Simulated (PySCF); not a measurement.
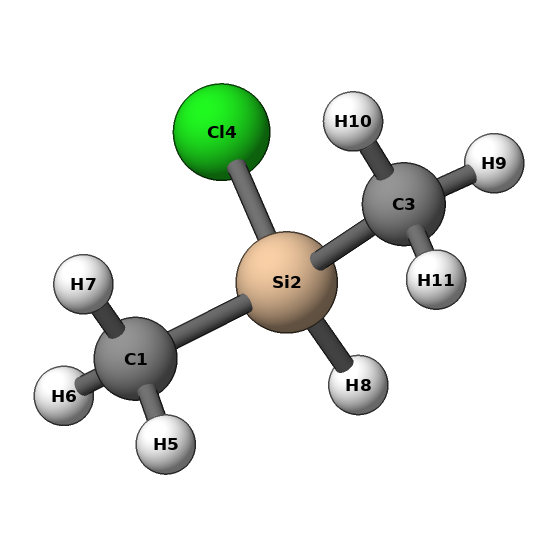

The questions are on isotropic NMR shieldings of the H atoms. The geometry was computed by an optimisation with PBE0-D3(BJ)/def2-SVP. No frequency run is at hand to confirm it as a minimum. Method: GIAO PBE0/pcSseg-1 NMR shielding, non-relativistic, IEF-PCM cyclohexane (PySCF 2.14.0).

Which H atom is the most shielded (lowest chemical shift)?

Answer. H11 (31.01 ppm).

Which H atom is the least shielded (highest chemical shift)?

Answer. H8 (26.11 ppm).

How wide is the range of H shifts?

Answer. 4.90 ppm.

List the isotropic NMR shieldings of the H atoms.

```csv
atom,σ (ppm)
H5,31.00
H6,30.62
H7,30.74
H8,26.11
H9,30.59
H10,30.76
H11,31.01
```

Run time: the PBE0/pcSseg-1 NMR shielding run behind this (11 atoms in its input) took 8.4 s on one thread (processor not recorded).
